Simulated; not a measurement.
# Converging the field response of a SrTe (001) film

Aim: a convergence study of the equivalent conductor thickness of a SrTe (001) film, with the cost of each setting.

Main program and level: unnamed code; plane-wave DFT, PBE, built-in PAW, in the first sound run; inputs show where later runs differ.

**1. The structure**

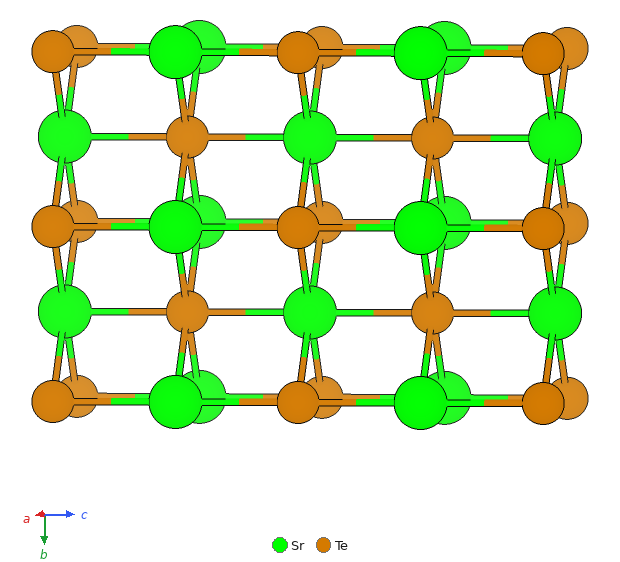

The cell as given, from the side, with the c axis across the page (strontium green, tellurium orange). 1×2×1 cells are drawn. Some periodic images of atoms are drawn too.

The cell holds 10 atoms: 5 Sr and 5 Te. Cell: a = 4.709 Å, b = 4.709 Å, c = 31.320 Å, α = 90.0°, β = 90.0°, γ = 90.0°. It derives from SrTe (rocksalt SrTe). Vacuum lies along c.

**2. Single point, setting first choice**

The first choice: the default cutoff of 420 eV, a 6×6×1 mesh, 18 Å of vacuum, 0.1 V/Å and a tight threshold. Each later run changes one input against this one; other functionals and files bring their own cutoffs.

Contents of input.yaml:

```yaml
crystal:
  lattice:
    - [4.70933116, 0.0, 0.0]
    - [0.0, 4.70933116, 0.0]
    - [0.0, 0.0, 31.32]
  atoms:
    - { symbol: Sr, position: [0.5, 0.5, 0.2873563218] }
    - { symbol: Te, position: [0.0, 0.0, 0.2873563218] }
    - { symbol: Sr, position: [0.0, 0.0, 0.3936781609] }
    - { symbol: Te, position: [0.5, 0.5, 0.3936781609] }
    - { symbol: Sr, position: [0.5, 0.5, 0.5] }
    - { symbol: Te, position: [0.0, 0.0, 0.5] }
    - { symbol: Sr, position: [0.0, 0.0, 0.6063218391] }
    - { symbol: Te, position: [0.5, 0.5, 0.6063218391] }
    - { symbol: Sr, position: [0.5, 0.5, 0.7126436782] }
    - { symbol: Te, position: [0.0, 0.0, 0.7126436782] }
kpoints:
  mp_grid: { grid: [6, 6, 1] }
hamiltonian:
  xc: pbe
scf:
  occupations: { method: fixed }
  convergence: { dr2_threshold: 1.0e-10 }
efield:
  axis: 3
  dipole_correction: true
  ramp_position: 0.97
  ramp_width: 0.06
  amplitude: 0.1
output:
  write_potential: true
  write_density: true
  volumetric_format: npy
```

Run with:

```sh
$ dft run input.yaml --threads 4 --pin off --max-ram 6144MiB --backend cpu --events-out ev --progress --plain --runs-dir out
```

Numbers of over 12 decimals in the logs are rounded to 6 here.

The program printed:

```text
Engine: dft, aarch64-unknown-linux-gnu
Pseudopotentials: kind: paw
Pseudopotential: Sr, paw, valence charge 10, recommended cutoff 420 eV (normal), Sr.paw
Pseudopotential: Te, paw, valence charge 16, recommended cutoff 420 eV (normal), Te.paw
Functional definition: PBE
  parameter kappa = 0.804
  parameter beta = 0.066725
  exchange = pbe_x(kappa = kappa, mu = beta*pi^2/3)
  correlation = pbe_c(beta = beta)
Crystal: 10 atoms, lattice volume = 694.609 Å³
Basis set: ecut = 420 eV, 13553 PW (Γ)
Bands: 78, of which v1, the nominal top of the filled ones, is band 65 counted from 1 (64 counted from 0)
Symmetry: 8 space group operations
k-points: 10 of 36
Non-local potential: Sr, projectors of the file, l = 0: 3, l = 1: 2, l = 2: 2
Non-local potential: Te, projectors of the file, l = 0: 2, l = 1: 2, l = 2: 2, l = 3: 2
PAW form: soft (Blöchl's): semilocal exchange-correlation on the pseudo side does not see the compensation charge
PAW one-centre angular grid: Sr, 110 points (default); XC on 64 Gauss nodes
PAW one-centre angular grid: Te, 590 points (default); XC on 64 Gauss nodes
Initial density: superposition of atomic densities (neutral atoms: chi_scale 0, normalization atom, screened)
Initial wavefunctions: pseudopotential atomic-orbital guess
Functional: x = pbe(κ = 0.804, μ = 0.219515), c = pbe(β = 0.066725)
SCF iter   1: F=—  HF=-52638.590422 eV  |F-HF|=—  |Δ(HF+E_count)|=         —  Δρ=1.40e-2  dr2=4.48e0  ethr=3.10e-3  p=0.205 e·Å  D=5.35e-2 V/Å  ΔV_dip=-1.67 eV  dr2_dipole=3.80e-3  V_vac-E_F(+/−)=7.68/6.48 eV  ⟨swp⟩=7.9  Hψ=3078  notcnv=0  defer=102
efield: sawtooth ramp at fractional position 0.9700 (set: `efield.ramp_position`, or a place that a band, a saddle search or an elastic batch's reference lends), width 0.0600; the density the first Hamiltonian is built on has a dipole p = 0.205 e·Å; the dipole correction subtracts the counter field D = 5.35e-2 V/Å, which shifts the + side's vacuum level by -1.67 eV against the − side's; the planar-averaged density in the ramp window peaks in size at 3.0e-6 e/Å³
preconditioner: auto → Resta (q_TF=auto, 2.063 Å⁻¹)  ε∞=2.3  [insulator: Δε(μ)=2.151 eV  Ē_g=7.905 eV  n_scr=116 (ndim 8)  ℏωp=8.9 eV  f_vac=0.429  ε∞_Penn≈2.3  vacuum switching on, ρ_ref=4.5e-3 e/Å³]
SCF iter   2: F=—  HF=-52637.589210 eV  |F-HF|=—  |Δ(HF+E_count)|=    1.00e0  Δρ=7.09e-3  dr2=7.52e-1  ethr=3.10e-3  p=0.166 e·Å  D=4.33e-2 V/Å  ΔV_dip=-1.36 eV  dr2_dipole=4.71e-4  V_vac-E_F(+/−)=5.88/4.36 eV  ⟨swp⟩=4.3  Hψ=1216  notcnv=0  defer=104  κ⁻¹=1.0e0(r=1)
SCF iter   3: F=—  HF=-52637.537745 eV  |F-HF|=—  |Δ(HF+E_count)|=   5.15e-2  Δρ=3.23e-3  dr2=1.13e-1  ethr=5.78e-4  p=0.185 e·Å  D=4.81e-2 V/Å  ΔV_dip=-1.51 eV  dr2_dipole=3.08e-4  V_vac-E_F(+/−)=5.26/3.88 eV  ⟨swp⟩=4.0  Hψ=1001  notcnv=0  defer=108  κ⁻¹=9.6e-2(r=2)
SCF iter   4: F=—  HF=-52637.571762 eV  |F-HF|=—  |Δ(HF+E_count)|=   3.40e-2  Δρ=1.44e-3  dr2=1.85e-2  ethr=8.69e-5  p=0.173 e·Å  D=4.50e-2 V/Å  ΔV_dip=-1.41 eV  dr2_dipole=1.40e-4  V_vac-E_F(+/−)=4.96/3.49 eV  ⟨swp⟩=4.1  Hψ=1212  notcnv=0  defer=110  κ⁻¹=1.3e-2(r=3)
SCF iter   5: F=—  HF=-52637.586038 eV  |F-HF|=—  |Δ(HF+E_count)|=   1.43e-2  Δρ=4.40e-4  dr2=1.44e-3  ethr=1.43e-5  p=0.181 e·Å  D=4.73e-2 V/Å  ΔV_dip=-1.48 eV  dr2_dipole=6.26e-5  V_vac-E_F(+/−)=4.83/3.43 eV  ⟨swp⟩=4.3  Hψ=1100  notcnv=0  defer=110  κ⁻¹=1.3e-3(r=4)
SCF iter   6: F=—  HF=-52637.587380 eV  |F-HF|=—  |Δ(HF+E_count)|=   1.34e-3  Δρ=1.70e-4  dr2=2.08e-4  ethr=1.10e-6  p=0.176 e·Å  D=4.59e-2 V/Å  ΔV_dip=-1.44 eV  dr2_dipole=1.79e-5  V_vac-E_F(+/−)=4.80/3.36 eV  ⟨swp⟩=3.2  Hψ=1079  notcnv=0  defer=110  κ⁻¹=2.3e-4(r=5)
SCF iter   7: F=—  HF=-52637.587561 eV  |F-HF|=—  |Δ(HF+E_count)|=   1.81e-4  Δρ=7.43e-5  dr2=3.40e-5  ethr=1.60e-7  p=0.179 e·Å  D=4.65e-2 V/Å  ΔV_dip=-1.46 eV  dr2_dipole=1.10e-6  V_vac-E_F(+/−)=4.79/3.37 eV  ⟨swp⟩=2.7  Hψ=1139  notcnv=0  defer=110  κ⁻¹=3.0e-5(r=6)
SCF iter   8: F=—  HF=-52637.587641 eV  |F-HF|=—  |Δ(HF+E_count)|=   7.98e-5  Δρ=2.81e-5  dr2=4.94e-6  ethr=2.62e-8  p=0.178 e·Å  D=4.64e-2 V/Å  ΔV_dip=-1.45 eV  dr2_dipole=2.23e-9  V_vac-E_F(+/−)=4.79/3.37 eV  ⟨swp⟩=2.0  Hψ=911  notcnv=0  defer=108  κ⁻¹=1.9e-6(r=7)
SCF iter   9: F=—  HF=-52637.588031 eV  |F-HF|=—  |Δ(HF+E_count)|=   3.90e-4  Δρ=7.30e-6  dr2=5.78e-7  ethr=3.80e-9  p=0.178 e·Å  D=4.64e-2 V/Å  ΔV_dip=-1.45 eV  dr2_dipole=3.71e-9  V_vac-E_F(+/−)=4.79/3.37 eV  ⟨swp⟩=2.8  Hψ=1409  notcnv=0  defer=106  κ⁻¹=1.1e-7(r=8)
SCF iter  10: F=—  HF=-52637.588031 eV  |F-HF|=—  |Δ(HF+E_count)|=   2.66e-7  Δρ=2.15e-6  dr2=1.09e-7  ethr=4.44e-10  p=0.178 e·Å  D=4.64e-2 V/Å  ΔV_dip=-1.45 eV  dr2_dipole=9.73e-10  V_vac-E_F(+/−)=4.79/3.37 eV  ⟨swp⟩=2.0  Hψ=1059  notcnv=0  defer=107  κ⁻¹=4.9e-7(r=8)
SCF iter  11: F=—  HF=-52637.588031 eV  |F-HF|=—  |Δ(HF+E_count)|=   1.89e-8  Δρ=7.72e-7  dr2=3.00e-9  ethr=8.40e-11  p=0.178 e·Å  D=4.64e-2 V/Å  ΔV_dip=-1.45 eV  dr2_dipole=2.37e-11  V_vac-E_F(+/−)=4.79/3.37 eV  ⟨swp⟩=2.0  Hψ=1057  notcnv=0  defer=107  κ⁻¹=9.7e-8(r=8)
SCF iter  12: F=—  HF=-52637.588031 eV  |F-HF|=—  |Δ(HF+E_count)|=   8.39e-9  Δρ=2.55e-7  dr2=2.66e-10  ethr=2.31e-12  p=0.178 e·Å  D=4.64e-2 V/Å  ΔV_dip=-1.45 eV  dr2_dipole=2.08e-12  V_vac-E_F(+/−)=4.79/3.37 eV  ⟨swp⟩=2.1  Hψ=1077  notcnv=0  defer=107  κ⁻¹=5.4e-8(r=8)
SCF iter  13: F=-52637.588031 eV  HF=-52637.588031 eV  |F-HF|=5.82e-11  |Δ(HF+E_count)|=  9.39e-10  Δρ=9.90e-8  dr2=3.92e-11  ethr=1.00e-12  p=0.178 e·Å  D=4.64e-2 V/Å  ΔV_dip=-1.45 eV  dr2_dipole=2.08e-13  V_vac-E_F(+/−)=4.79/3.37 eV  ⟨swp⟩=26.9  Hψ=5754  notcnv=0
SCF 1 converged in 13 iterations: F = -52637.588031 eV  dr2 = 3.92e-11
  greatest PAW one-centre occupation: 0.998 electrons in one spin orbital (limit 2), on the Te atom at site 3 (counted from 0), in its partial waves of l = 2
WARN: The output density's exchange-correlation potential varies sharply where the density is thin. Do not read a vacuum level from v_tot or v_xc, or from such a field of the output density. On a cell that repeats whose density bears no net charge and no dipole along the vacuum's axis use v_es (v_loc + v_h of the components); under efield.dipole_correction with no amplitude use v_es + v_field, which holds any externa [...]
SCF converged after 13 iterations
Stability not checked: this state was not tested for a lower state beside it, because the mixer in use, unlike msr1, does not test its closes by its own steps (another_mixer; see scf.mixing.algorithm and scf.lower_state_search)
Free energy (F): -52637.588031 eV
Harris-Foulkes:  -52637.588031 eV  (|F-HF|=5.82e-11)
Internal energy: -52637.588031 eV  (E = F + TS)
E sigma→0 (E₀):  -52637.588031 eV
Fermi energy:    1.665822 eV
Dipole field:    D = 0.046419 V/Å  (p = 0.178186 e·Å, saw-weighted, corrected)
Work function:   not extracted (applied field tilts the vacuum); planar V_es + V_field profile in the machine report
Levels:          The Fermi level and band energies are counted from a zero that moves with the ramp; work functions are not
--- Per-component energies (eV) ---
  E_band       = -2520.122594
  E_kinetic    = 2127.909684
  E_local      = -92342.259401  (includes V_loc(G=0)·N_el)
  E_nonlocal   = -539.642209
  E_hartree    = 45838.584142
  E_xc         = -1490.182255
  E_vxc        = -1333.842338  (∫ρ·V_xc dr)
  E_paw        = -36788.517954  (= ΣΔE_a)
  E_vpaw       = -2109.446323  (= ΣTr[D̂ρ^β])
  E_aug_tail   = -0.000880  (compensation charges beyond the density's cutoff)
  E_efield     = -0.013683  (sawtooth field / dipole correction)
  E_vefield    = -0.009547  (∫n·V_field dr)
  E_ewald      = 30556.534525
  E_smearing   = -0.000000  (= −TS)
  E_closure    = 0.000000  (closes the sum)
  Σ components = -52637.588031   (vs F -52637.588031, Δ=0.00e0)
--- Band table (eV; the first three rows and the last of 10) ---
  k-point 0: bands = [... 61 lower, 1.4782, 1.4782, 1.6658, 1.6658, 3.4500, 3.6632, 3.9694, 4.0763, ... 9 higher]
  k-point 1: bands = [... 61 lower, 1.1058, 1.2422, 1.3458, 1.4018, 4.0036, 4.1813, 4.3136, 4.4710, ... 9 higher]
  k-point 2: bands = [... 61 lower, 0.8483, 0.8769, 0.9816, 1.0366, 4.5733, 4.8790, 5.1503, 5.2055, ... 9 higher]
  k-point 9: bands = [... 61 lower, 0.8415, 0.8415, 0.9546, 1.2096, 3.6446, 3.6446, 4.3146, 4.3146, ... 9 higher]
```

The job ended after 25 s (4 threads of Arm Neoverse V1, shared host; peak memory 1.5 GiB).

Reading the cycles: dr2 is the Hartree energy of the density residual (eV), the measure of convergence; HF is the Harris–Foulkes estimate of the energy, which meets the free energy F at convergence.

Numbers from this step:

```yaml
gap_on_the_k_mesh: 1.784 eV
dipole_along_the_normal: 0.1782 e·Å
equivalent_conductor_thickness_p_eps_0ae: 14.54 Å
```

Running mean over 3.33 Å of the planar mean, with the applied field; the ramp of the sawtooth is left out. Table of electron's electrostatic potential energy less the highest filled level by z:

| z (Å) | electron's electrostatic potential energy less the highest filled level (eV) |
| --- | --- |
| 4 | 3.67 |
| 6 | 3.65 |
| 8 | -1.59 |
| 10 | -2.28 |
| 12 | -2.22 |
| 14 | -2.22 |
| 16 | -2.19 |
| 18 | -2.15 |
| 20 | -2.09 |
| 22 | -2.15 |
| 24 | 1.01 |
| 26 | 4.38 |
| 28 | 4.62 |

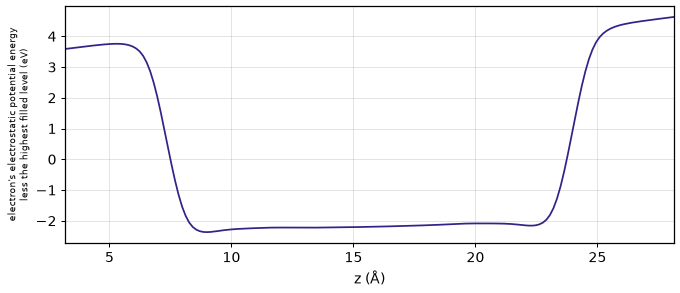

Electron's electrostatic potential energy less the highest filled level against z.

The dipole corresponds to a conductor 14.538 Å thick.

**3. Single point, box 31.3 Å**

Changes to input.yaml since step 2:

```diff
@@ -29,2 +29,4 @@
   amplitude: 0.1
+basis:
+  ecutwfc: "250 eV"
 output:
```

The program printed:

```text
Warning: basis.ecutwfc = 250 eV is below the records' recommended 420 eV, and the density's cutoff is lower with it unless basis.ecutrho_ratio is high enough to keep the records' density cutoff: compare with a run at a higher cutoff
[...]
Crystal: 10 atoms, lattice volume = 694.609 Å³
Basis set: ecut = 250 eV, 6177 PW (Γ)
[...]
k-point 0: bands = [... 61 lower, 1.4754, 1.4754, 1.6647, 1.6647, 3.4540, 3.6687, 3.9759, 4.0558, ... 9 higher]
  k-point 1: bands = [... 61 lower, 1.1031, 1.2407, 1.3433, 1.4005, 4.0070, 4.1830, 4.3060, 4.4728, ... 9 higher]
  k-point 2: bands = [... 61 lower, 0.8474, 0.8751, 0.9813, 1.0341, 4.5689, 4.8765, 5.1528, 5.2057, ... 9 higher]
  k-point 9: bands = [... 61 lower, 0.8386, 0.8386, 0.9523, 1.2078, 3.6505, 3.6505, 4.3213, 4.3213, ... 9 higher]
[key lines of the parts left out:]
SCF converged after 13 iterations
Free energy (F): -52633.170157 eV
Fermi energy:    1.664740 eV
Dipole field:    D = 0.046417 V/Å  (p = 0.178180 e·Å, saw-weighted, corrected)
```

Elapsed: 11 s, on 4 threads; peak memory 0.84 GiB.

The dipole corresponds to a conductor 14.538 Å thick, -0.00 % from the first choice, at 0.46 times its CPU time.

**4. Run, box 31.3 Å**

Changes to input.yaml since step 3:

```diff
@@ -30,3 +30,3 @@
 basis:
-  ecutwfc: "250 eV"
+  ecutwfc: "330 eV"
 output:
```

The program printed:

```text
[...]
Crystal: 10 atoms, lattice volume = 694.609 Å³
Basis set: ecut = 330 eV, 9349 PW (Γ)
Bands: 78, of which v1, the nominal top of the filled ones, is band 65 counted from 1 (64 counted from 0)
Symmetry: 8 space group operations
k-points: 10 of 36
[...]
k-point 0: bands = [... 61 lower, 1.4786, 1.4786, 1.6663, 1.6663, 3.4500, 3.6633, 3.9695, 4.0764, ... 9 higher]
  k-point 1: bands = [... 61 lower, 1.1060, 1.2425, 1.3461, 1.4020, 4.0037, 4.1814, 4.3139, 4.4712, ... 9 higher]
  k-point 2: bands = [... 61 lower, 0.8485, 0.8771, 0.9818, 1.0369, 4.5737, 4.8792, 5.1505, 5.2056, ... 9 higher]
  k-point 9: bands = [... 61 lower, 0.8418, 0.8418, 0.9547, 1.2098, 3.6447, 3.6447, 4.3147, 4.3147, ... 9 higher]
[key lines of the parts left out:]
SCF converged after 13 iterations
Free energy (F): -52637.538642 eV
Fermi energy:    1.666292 eV
Dipole field:    D = 0.046419 V/Å  (p = 0.178185 e·Å, saw-weighted, corrected)
```

The job ended after 17 s (4 threads; peak memory 1.1 GiB; 68 s of CPU time).

The dipole corresponds to a conductor 14.538 Å thick, -0.00 % from the first choice, at 0.72 times its CPU time.

**5. Run, box 31.3 Å (run 2)**

Changes to input.yaml since step 4:

```diff
@@ -30,3 +30,3 @@
 basis:
-  ecutwfc: "330 eV"
+  ecutwfc: "600 eV"
 output:
```

The program printed:

```text
[...]
Crystal: 10 atoms, lattice volume = 694.609 Å³
Basis set: ecut = 600 eV, 23201 PW (Γ)
Bands: 78, of which v1, the nominal top of the filled ones, is band 65 counted from 1 (64 counted from 0)
Symmetry: 8 space group operations
k-points: 10 of 36
[...]
k-point 0: bands = [... 61 lower, 1.4782, 1.4782, 1.6658, 1.6658, 3.4498, 3.6631, 3.9692, 4.0761, ... 9 higher]
  k-point 1: bands = [... 61 lower, 1.1057, 1.2422, 1.3458, 1.4017, 4.0034, 4.1811, 4.3134, 4.4708, ... 9 higher]
  k-point 2: bands = [... 61 lower, 0.8483, 0.8769, 0.9816, 1.0366, 4.5731, 4.8787, 5.1501, 5.2053, ... 9 higher]
  k-point 9: bands = [... 61 lower, 0.8414, 0.8414, 0.9545, 1.2096, 3.6445, 3.6445, 4.3144, 4.3144, ... 9 higher]
[key lines of the parts left out:]
SCF converged after 13 iterations
Free energy (F): -52637.592567 eV
Fermi energy:    1.665786 eV
Dipole field:    D = 0.046418 V/Å  (p = 0.178181 e·Å, saw-weighted, corrected)
```

Run time: 44 s. Hardware: 4 threads; peak memory 2.4 GiB.

The dipole corresponds to a conductor 14.538 Å thick, -0.00 % from the first choice, at 1.8 times its CPU time.

**6. Single point, box 31.3 Å (run 2)**

Changes to input.yaml since step 5:

```diff
@@ -17,3 +17,3 @@
 kpoints:
-  mp_grid: { grid: [6, 6, 1] }
+  mp_grid: { grid: [1, 1, 1] }
 hamiltonian:
@@ -29,4 +29,2 @@
   amplitude: 0.1
-basis:
-  ecutwfc: "600 eV"
 output:
```

The program printed:

```text
[...]
Crystal: 10 atoms, lattice volume = 694.609 Å³
Basis set: ecut = 420 eV, 13553 PW (Γ)
Bands: 78, of which v1, the nominal top of the filled ones, is band 65 counted from 1 (64 counted from 0)
Symmetry: 8 space group operations
k-points: 1
[...]
Internal energy: -52621.003973 eV  (E = F + TS)
E sigma→0 (E₀):  -52621.003973 eV
Fermi energy:    1.772962 eV
Dipole field:    D = 0.051690 V/Å  (p = 0.198419 e·Å, saw-weighted, corrected)
Work function:   not extracted (applied field tilts the vacuum); planar V_es + V_field profile in the machine report
[...]
--- Band table (eV) ---
  k-point 0: bands = [... 61 lower, 1.6324, 1.6324, 1.7730, 1.7730, 3.2019, 3.4684, 3.7743, 4.0459, ... 9 higher]
[key lines of the parts left out:]
SCF converged after 15 iterations
Free energy (F): -52621.003973 eV
```

It took 2.1 s on 4 threads; peak memory 0.53 GiB; 7.1 s of CPU time.

The dipole corresponds to a conductor 16.189 Å thick, +11.35 % from the first choice, at 0.075 times its CPU time.

**7. Single point, box 31.3 Å (run 3)**

Changes to input.yaml since step 6:

```diff
@@ -17,3 +17,3 @@
 kpoints:
-  mp_grid: { grid: [1, 1, 1] }
+  mp_grid: { grid: [2, 2, 1] }
 hamiltonian:
```

The program printed:

```text
[...]
Crystal: 10 atoms, lattice volume = 694.609 Å³
Basis set: ecut = 420 eV, 13553 PW (Γ)
Bands: 78, of which v1, the nominal top of the filled ones, is band 65 counted from 1 (64 counted from 0)
Symmetry: 8 space group operations
k-points: 3 of 4
[...]
Work function:   not extracted (applied field tilts the vacuum); planar V_es + V_field profile in the machine report
[...]
--- Band table (eV) ---
  k-point 0: bands = [... 61 lower, 1.5458, 1.5458, 1.7257, 1.7257, 3.4738, 3.6878, 3.9904, 4.0974, ... 9 higher]
  k-point 1: bands = [... 61 lower, 0.7091, 0.7315, 0.8595, 0.9277, 4.8757, 5.1843, 5.5646, 5.6356, ... 9 higher]
  k-point 2: bands = [... 61 lower, 0.8939, 0.8939, 1.0372, 1.2806, 3.6461, 3.6461, 4.3193, 4.3193, ... 9 higher]
[key lines of the parts left out:]
SCF converged after 13 iterations
Free energy (F): -52636.430594 eV
Fermi energy:    1.725668 eV
Dipole field:    D = 0.047162 V/Å  (p = 0.181039 e·Å, saw-weighted, corrected)
```

Elapsed: 4.1 s, on 4 threads; peak memory 1 GiB.

The dipole corresponds to a conductor 14.771 Å thick, +1.60 % from the first choice, at 0.16 times its CPU time.

**8. Run, box 31.3 Å (run 3)**

Changes to input.yaml since step 7:

```diff
@@ -17,3 +17,3 @@
 kpoints:
-  mp_grid: { grid: [2, 2, 1] }
+  mp_grid: { grid: [3, 3, 1] }
 hamiltonian:
```

The program printed:

```text
[...]
Crystal: 10 atoms, lattice volume = 694.609 Å³
Basis set: ecut = 420 eV, 13553 PW (Γ)
Bands: 78, of which v1, the nominal top of the filled ones, is band 65 counted from 1 (64 counted from 0)
Symmetry: 8 space group operations
k-points: 3 of 9
[...]
Work function:   not extracted (applied field tilts the vacuum); planar V_es + V_field profile in the machine report
[...]
--- Band table (eV) ---
  k-point 0: bands = [... 61 lower, 1.4915, 1.4915, 1.6785, 1.6785, 3.4561, 3.6691, 3.9749, 4.0806, ... 9 higher]
  k-point 1: bands = [... 61 lower, 0.8584, 0.8882, 0.9923, 1.0470, 4.5752, 4.8795, 5.1561, 5.2105, ... 9 higher]
  k-point 2: bands = [... 61 lower, 0.7106, 0.9337, 0.9666, 1.1320, 3.9214, 4.5700, 4.6058, 4.9024, ... 9 higher]
[key lines of the parts left out:]
SCF converged after 13 iterations
Free energy (F): -52637.450133 eV
Fermi energy:    1.678462 eV
Dipole field:    D = 0.046511 V/Å  (p = 0.178540 e·Å, saw-weighted, corrected)
```

Elapsed: 7.7 s, on 4 threads; peak memory 0.97 GiB.

The dipole corresponds to a conductor 14.567 Å thick, +0.20 % from the first choice, at 0.31 times its CPU time.

**9. Single point, box 31.3 Å (run 4)**

Changes to input.yaml since step 8:

```diff
@@ -17,3 +17,3 @@
 kpoints:
-  mp_grid: { grid: [3, 3, 1] }
+  mp_grid: { grid: [12, 12, 1] }
 hamiltonian:
```

The program printed:

```text
[...]
Crystal: 10 atoms, lattice volume = 694.609 Å³
Basis set: ecut = 420 eV, 13553 PW (Γ)
Bands: 78, of which v1, the nominal top of the filled ones, is band 65 counted from 1 (64 counted from 0)
Symmetry: 8 space group operations
k-points: 28 of 144
[...]
k-point 0: bands = [... 61 lower, 1.4778, 1.4778, 1.6654, 1.6654, 3.4498, 3.6631, 3.9692, 4.0762, ... 9 higher]
  k-point 1: bands = [... 61 lower, 1.4027, 1.4109, 1.4731, 1.5895, 3.6164, 3.8234, 4.1059, 4.1822, ... 9 higher]
  k-point 2: bands = [... 61 lower, 1.1055, 1.2419, 1.3455, 1.4014, 4.0034, 4.1811, 4.3135, 4.4709, ... 9 higher]
  k-point 27: bands = [... 61 lower, 0.8412, 0.8412, 0.9541, 1.2092, 3.6446, 3.6446, 4.3145, 4.3145, ... 9 higher]
[key lines of the parts left out:]
SCF converged after 13 iterations
Free energy (F): -52637.589774 eV
Fermi energy:    1.665449 eV
Dipole field:    D = 0.046418 V/Å  (p = 0.178183 e·Å, saw-weighted, corrected)
```

The job ended after 76 s (4 threads; peak memory 2.2 GiB; 4.9 min of CPU time).

The dipole corresponds to a conductor 14.538 Å thick, -0.00 % from the first choice, at 3.1 times its CPU time.

(Continued in part 2 of 3.)

[Logs are printed without paths, hosts, clocks, repeated set-up lines and the standing remarks that a program may print on its own settings, such as how far it seeks lower states.]

[Hosts, paths, dates, database ids (printed as entryN), source tags and the programs' standing remarks are cut or masked in the printed files.]

[Maps of the electrostatic potential energy from the program leave out the sawtooth potential of an applied field or a dipole correction, so their vacuum need not be flat; planar profiles and work functions include it.]
